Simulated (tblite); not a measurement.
# IPEA1-xTB (electronic temperature 500 K) run of CH3ClF2SeSi (SMILES C[Se][Si](F)(F)Cl)

Aim: the energy change on altering one bond length of CH3ClF2SeSi at IPEA1-xTB (electronic temperature 500 K), from 2 runs. 

The results are computed with tblite 0.8.0.

13 further runs of the same task are left out: 13 set aside as unsound or not needed.

## Step 1: The system as given

The species is CH3ClF2SeSi (9 atoms), meant as a singlet with charge 0. As SMILES, `C[Se][Si](F)(F)Cl`. The shape comes from a force field and isn't a relaxed structure. This is one conformer, not always the lowest.

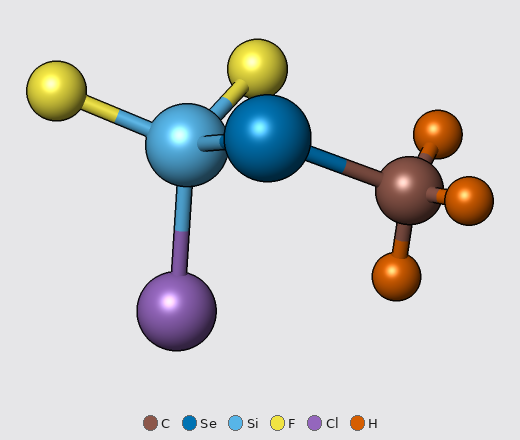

The structure, seen from a chosen angle (carbon brown, selenium blue, silicon blue, fluorine yellow, chlorine purple, hydrogen orange).

## Step 2: Energy and one-electron properties at IPEA1-xTB (electronic temperature 500 K)

Contents of molecule.sdf:

```

     RDKit          3D

  9  8  0  0  0  0  0  0  0  0999 V2000
   -0.1429   -1.2529    1.0017 C   0  0  0  0  0  0  0  0  0  0  0  0
    1.4382   -0.5157    0.1888 Se  0  0  0  0  0  2  0  0  0  0  0  0
    0.2663    1.0679   -1.0179 Si  0  0  0  0  0  4  0  0  0  0  0  0
   -0.8126    0.3308   -1.9461 F   0  0  0  0  0  0  0  0  0  0  0  0
    1.3749    1.8809   -2.0290 F   0  0  0  0  0  0  0  0  0  0  0  0
   -0.6011    2.4458    0.3048 Cl  0  0  0  0  0  0  0  0  0  0  0  0
   -0.6641   -0.4126    1.5874 H   0  0  0  0  0  0  0  0  0  0  0  0
   -0.8390   -1.5540    0.1904 H   0  0  0  0  0  0  0  0  0  0  0  0
    0.0689   -2.0363    1.7029 H   0  0  0  0  0  0  0  0  0  0  0  0
  2  1  1  0
  3  2  1  0
  4  3  1  0
  5  3  1  0
  6  3  1  0
  7  1  1  0
  8  1  1  0
  9  1  1  0
M  END
$$$$
```

Contents of run.py:

```python
import json
import numpy as np
from tblite.interface import Calculator
from rdkit import Chem

mol = Chem.MolFromMolFile("molecule.sdf", removeHs=False, sanitize=False)
symbols = [a.GetSymbol() for a in mol.GetAtoms()]
numbers = np.array([a.GetAtomicNum() for a in mol.GetAtoms()])
positions = mol.GetConformer().GetPositions() / 0.5291772

calc = Calculator("IPEA1-xTB", numbers, positions, charge=0, uhf=0)
calc.set("temperature", 500 * 3.166811563e-6)
calc.set("max-iter", 50)
calc.add("bond-orders")
calc.add("molecular-multipoles")
sp = calc.singlepoint()

thr = 0.1
print(f"total energy: {sp.get('energy') * 27.211386:.8f} eV")
eps = np.atleast_2d(sp.get("orbital-energies")) * 27.211386
occ = np.atleast_2d(sp.get("orbital-occupations"))
filled = occ.sum(axis=0) if eps.shape[0] == 1 else occ[0]
homo = np.nonzero(filled > 0.5)[0].max()
print(f"HOMO {eps[0, homo]:.4f} eV")
if homo + 1 < eps.shape[1]:
    print(f"LUMO {eps[0, homo + 1]:.4f} eV, gap {eps[0, homo + 1] - eps[0, homo]:.4f} eV")
mu = sp.get("dipole") * 2.541746
print(f"|mu|: {np.linalg.norm(mu):.4f} D, components " + " ".join(f"{c:.4f}" for c in mu))
q = sp.get("charges")
print("atom     charge    atomic energy/Eh")
for i, (s, e) in enumerate(zip(symbols, sp.get("energies"))):
    print(f"{s:<2}{i + 1:<3} {q[i]:9.4f} {e:14.6f}")
bo = sp.get("bond-orders")
bo = bo[..., 0] if bo.ndim == 3 else bo
print("Bond orders above {}:".format(thr))
for i in range(len(symbols)):
    for k in range(i):
        if bo[i, k] > thr:
            print(f"  {symbols[k]}{k + 1}-{symbols[i]}{i + 1}  {bo[i, k]:.3f}")
print("traceless quadrupole (xx xy yy xz yz zz, e bohr^2):", np.round(sp.get("quadrupole"), 4))
out = {k: np.asarray(sp.get(k)).tolist() for k in ("energy", "gradient", "charges", "dipole", "orbital-energies", "orbital-occupations", "bond-orders", "energies", "quadrupole")}
out.update(symbols=symbols, positions=(positions * 0.529177210903).tolist())
json.dump(out, open("results.json", "w"))
```

On the command line:

```sh
$ python run.py
```

Standard output:

```text
------------------------------------------------------------
  cycle        total energy    energy error   density error
------------------------------------------------------------
      1     -24.80311325133  -2.4903644E+01   5.1519311E-01
      2     -24.90774515487  -1.0463190E-01   3.0915877E-01
      3     -24.82313738548   8.4607769E-02   1.8741199E-01
      4     -24.95307907607  -1.2994169E-01   2.2770423E-02
      5     -24.95474626891  -1.6671928E-03   6.9216387E-03
      6     -24.95491925832  -1.7298941E-04   3.7911131E-03
      7     -24.95492269247  -3.4341453E-06   2.1669564E-03
      8     -24.95493933790  -1.6645428E-05   1.0773830E-03
      9     -24.95494573837  -6.4004784E-06   1.1124239E-04
     10     -24.95494577466  -3.6284305E-08   7.8554449E-05
     11     -24.95494580378  -2.9124134E-08   3.3385845E-05
     12     -24.95494580994  -6.1623524E-09   3.9112196E-06
------------------------------------------------------------

 total:                                   0.007 sec
total energy: -679.05866304 eV
HOMO -11.2390 eV
LUMO -6.0167 eV, gap 5.2223 eV
|mu|: 2.5110 D, components -1.3156 -1.8849 1.0105
atom     charge    atomic energy/Eh
C 1     -0.0382      -2.383645
Se2     -0.0396      -3.551514
Si3      0.4733      -2.278061
F 4     -0.1579      -5.326853
F 5     -0.2105      -5.358581
Cl6     -0.1117      -4.376190
H 7      0.0188      -0.558488
H 8      0.0256      -0.564276
H 9      0.0401      -0.557336
Bond orders above 0.1:
  C1-Se2  0.965
  Se2-Si3  1.272
  Si3-F4  1.302
  Si3-F5  1.220
  Si3-Cl6  1.353
  C1-H7  0.995
  C1-H8  1.005
  C1-H9  0.992
traceless quadrupole (xx xy yy xz yz zz, e bohr^2): [-0.0275 -0.9657 -0.6049  3.181  -0.5239  0.6324]
```

It took 0.16 s on 1 thread of Arm Neoverse V2, shared host.

Atomic charges (e):

| atom | Mulliken |
| --- | --- |
| C1 | -0.038 |
| Se2 | -0.040 |
| Si3 | +0.473 |
| F4 | -0.158 |
| F5 | -0.211 |
| Cl6 | -0.112 |
| H7 | +0.019 |
| H8 | +0.026 |
| H9 | +0.040 |

## Step 3: The distorted shape at the same level

molecule.sdf: that of step 2 with these lines changed.

```diff
@@ -10,3 +10,3 @@
    -0.6011    2.4458    0.3048 Cl  0  0  0  0  0  0  0  0  0  0  0  0
-   -0.6641   -0.4126    1.5874 H   0  0  0  0  0  0  0  0  0  0  0  0
+   -0.6118   -0.4969    1.5287 H   0  0  0  0  0  0  0  0  0  0  0  0
    -0.8390   -1.5540    0.1904 H   0  0  0  0  0  0  0  0  0  0  0  0
```

Contents of script.py:

```python
import json
import numpy as np
from tblite.interface import Calculator
from rdkit import Chem

mol = Chem.MolFromMolFile("molecule.sdf", removeHs=False, sanitize=False)
symbols = [a.GetSymbol() for a in mol.GetAtoms()]
numbers = np.array([a.GetAtomicNum() for a in mol.GetAtoms()])
positions = mol.GetConformer().GetPositions() / 0.5291772

calculator = Calculator("IPEA1-xTB", numbers, positions, charge=0, uhf=0)
calculator.set("max-iter", 50)
calculator.set("temperature", 500 * 3.166811563e-6)  # kelvin to hartree
calculator.add("bond-orders")
calculator.add("molecular-multipoles")
sp = calculator.singlepoint()

thr = 0.2
print(f"E(total): {sp.get('energy'):.8f} Eh")
eps = np.atleast_2d(sp.get("orbital-energies")) * 27.211386
occ = np.atleast_2d(sp.get("orbital-occupations"))
filled = occ.sum(axis=0) if eps.shape[0] == 1 else occ[0]
homo = np.nonzero(filled > 0.5)[0].max()
print("  MO   occupation   energy/eV")
for i in range(max(0, homo - 4), min(eps.shape[1], homo + 5)):
    print(f"{i + 1:4d} {filled[i]:10.4f} {eps[0, i]:12.4f}")
mu = sp.get("dipole") * 2.541746
print(f"dipole: {np.linalg.norm(mu):.4f} D, components " + " ".join(f"{c:.4f}" for c in mu))
q = sp.get("charges")
print("atom     charge    atomic energy/Eh")
for i, (s, e) in enumerate(zip(symbols, sp.get("energies"))):
    print(f"{s:<2}{i + 1:<3} {q[i]:9.4f} {e:14.6f}")
bo = sp.get("bond-orders")
bo = bo[..., 0] if bo.ndim == 3 else bo
print("Wiberg-Mayer bond orders above {}:".format(thr))
for i in range(len(symbols)):
    for k in range(i):
        if bo[i, k] > thr:
            print(f"  {symbols[k]}{k + 1}-{symbols[i]}{i + 1}  {bo[i, k]:.3f}")
print("traceless quadrupole (xx xy yy xz yz zz, e bohr^2):", np.round(sp.get("quadrupole"), 4))
out = {k: np.asarray(sp.get(k)).tolist() for k in ("energy", "gradient", "charges", "dipole", "orbital-energies", "orbital-occupations", "bond-orders", "energies", "quadrupole")}
out.update(symbols=symbols, positions=(positions * 0.529177210903).tolist())
json.dump(out, open("results.json", "w"))
```

On the command line:

```sh
$ python script.py
```

Standard output:

```text
------------------------------------------------------------
  cycle        total energy    energy error   density error
------------------------------------------------------------
      1     -24.80257313284  -2.4924197E+01   5.1847388E-01
      2     -24.90738499604  -1.0481186E-01   3.1051173E-01
      3     -24.82166966723   8.5715329E-02   1.8807531E-01
      4     -24.95284980104  -1.3118013E-01   2.2882508E-02
      5     -24.95452069090  -1.6708899E-03   7.0534450E-03
      6     -24.95469297261  -1.7228171E-04   3.5888368E-03
      7     -24.95469172018   1.2524331E-06   2.0900288E-03
      8     -24.95470728481  -1.5564630E-05   1.0351323E-03
      9     -24.95471315464  -5.8698316E-06   1.1311653E-04
     10     -24.95471319550  -4.0863032E-08   7.7093127E-05
     11     -24.95471322355  -2.8044898E-08   3.2750413E-05
     12     -24.95471322947  -5.9229208E-09   4.1197305E-06
------------------------------------------------------------

 total:                                   0.006 sec
E(total): -24.95471323 Eh
  MO   occupation   energy/eV
  15     2.0000     -13.5446
  16     2.0000     -13.4321
  17     2.0000     -13.3263
  18     2.0000     -12.3643
  19     2.0000     -11.2315
  20     0.0000      -6.0022
  21     0.0000      -4.9832
  22     0.0000      -4.7612
  23     0.0000      -3.9886
dipole: 2.5660 D, components -1.3957 -1.8579 1.0885
atom     charge    atomic energy/Eh
C 1     -0.0435      -2.385108
Se2     -0.0421      -3.549991
Si3      0.4729      -2.277802
F 4     -0.1581      -5.326829
F 5     -0.2105      -5.358534
Cl6     -0.1127      -4.376577
H 7      0.0265      -0.564192
H 8      0.0263      -0.561613
H 9      0.0412      -0.554068
Wiberg-Mayer bond orders above 0.2:
  C1-Se2  0.958
  Se2-Si3  1.275
  Si3-F4  1.302
  Si3-F5  1.220
  Si3-Cl6  1.353
  C1-H7  1.008
  C1-H8  1.002
  C1-H9  0.989
traceless quadrupole (xx xy yy xz yz zz, e bohr^2): [-0.05   -0.7668 -0.745   3.1399 -0.666   0.795 ]
```

It took 0.16 s on 1 thread of Arm Neoverse V2, shared host.

Atomic charges (e):

| atom | Mulliken |
| --- | --- |
| C1 | -0.043 |
| Se2 | -0.042 |
| Si3 | +0.473 |
| F4 | -0.158 |
| F5 | -0.210 |
| Cl6 | -0.113 |
| H7 | +0.027 |
| H8 | +0.026 |
| H9 | +0.041 |

## Step 4: What came out

Level: IPEA1-xTB (electronic temperature 500 K).

| quantity | value |
| --- | --- |
| first shape: total energy | -24.95495 Eh |
| first shape: dipole moment | 2.51 D |
| first shape: HOMO energy | -11.24 eV |
| first shape: LUMO energy | -6.02 eV |
| first shape: HOMO–LUMO gap | 5.22 eV |
| first shape: largest force on an atom | 3.635 eV/Å |
| distorted shape: total energy | -24.95471 Eh |
| distorted shape: dipole moment | 2.57 D |
| distorted shape: HOMO energy | -11.23 eV |
| distorted shape: LUMO energy | -6.00 eV |
| distorted shape: HOMO–LUMO gap | 5.23 eV |
| distorted shape: largest force on an atom | 3.162 eV/Å |
| energy change with the C1–H7 bond shortened from 1.149 to 1.034 Å | 0.006 eV |

What this shows: With the C1–H7 bond shortened from 1.149 to 1.034 Å the energy rises by 0.01 eV (0.6 kJ/mol). The first shape isn't relaxed at this level, so the change isn't measured from a minimum. The largest force (first shape) is 3.63 eV/Å: the shape isn't a stationary point for this species at this level.
